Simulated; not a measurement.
# I on the As site in BAs: how the atoms around it move

I on the As site in BAs, a crystal with space group F4̄3m: charge state +1, in a supercell of 54 atoms whose total spin moment was set to 1 μB. The atoms were relaxed with r²SCAN.

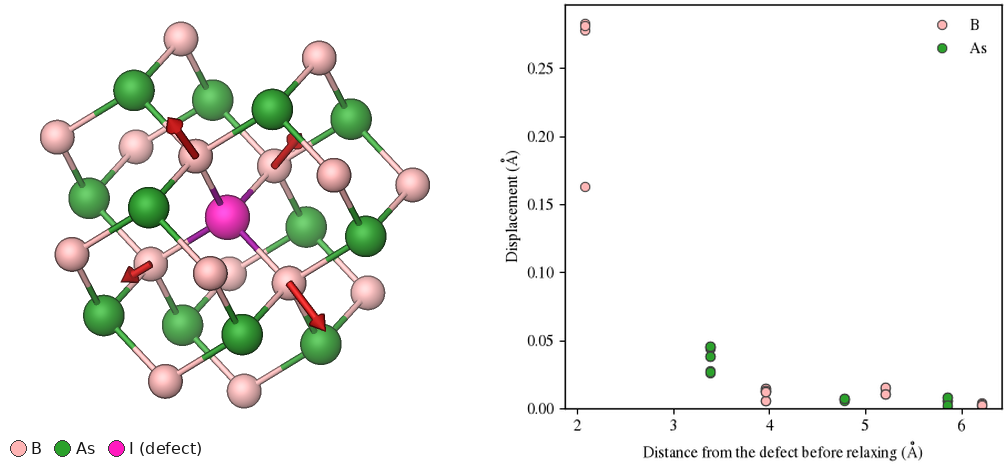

Left: the surroundings of the defect before relaxing, with arrows 5 times as long as the displacements. Right: how far each other atom moves.

The nearest neighbours of the I atom are four B. Their distance from it grows from 2.07 to 2.32 Å on average. The largest displacement of another atom is 0.28 Å; beyond 5.1 Å, half the shortest distance between a defect and its periodic image, no atom moves by more than 0.02 Å.

Measured cost: 30 min on 4 threads of Arm Neoverse V1, shared host (relaxation of atoms, r2SCAN, spin-polarised, B27As26I, 54 atoms, charge +1, k-mesh 2×2×2, cutoff 500 eV).
